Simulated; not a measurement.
# States layer by layer in Ca/Cu(110)

The density of states of Ca/Cu(110), projected onto the atoms of each layer (PBE, 6 × 6 k-points in the plane). Symbols along the top name the layers, the dashed line is the Fermi level. The brightest or darkest 1 % of values share one colour.

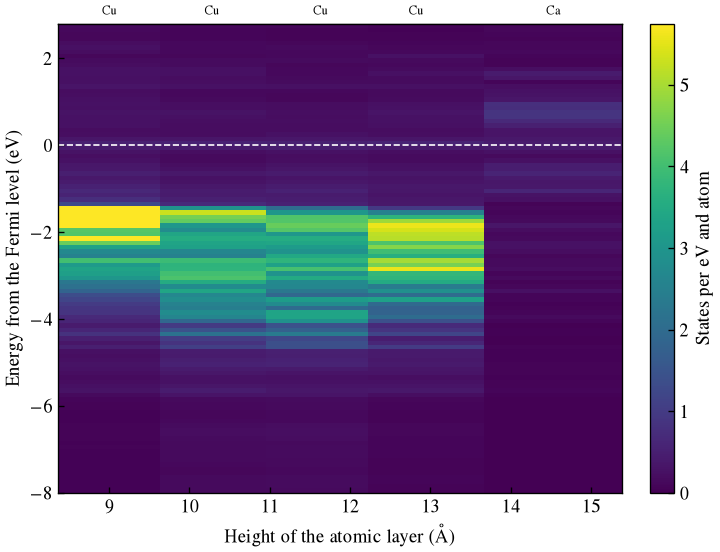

Within 1 eV of the Fermi level the Ca layer at 14.5 Å (one atom a cell, where full layers have four) has the most states, 0.47 per eV and atom, and the Cu layer at 10.3 Å the fewest, 0.26. There is one Ca atom to 36.9 Å² of surface. Ca sits on the upper face alone, in hollows; whether it would rather sit elsewhere isn't told here. The lower face is bare. Only some of the empty bands were computed, so the map stops below the last of them and may lack states near its top.

Run time: 13 min on 4 threads of Arm Neoverse V1, shared host (relaxation of atoms and DOS, PBE, CaCu16, 17 atoms, k-mesh 6×6×1, cutoff 420 eV).
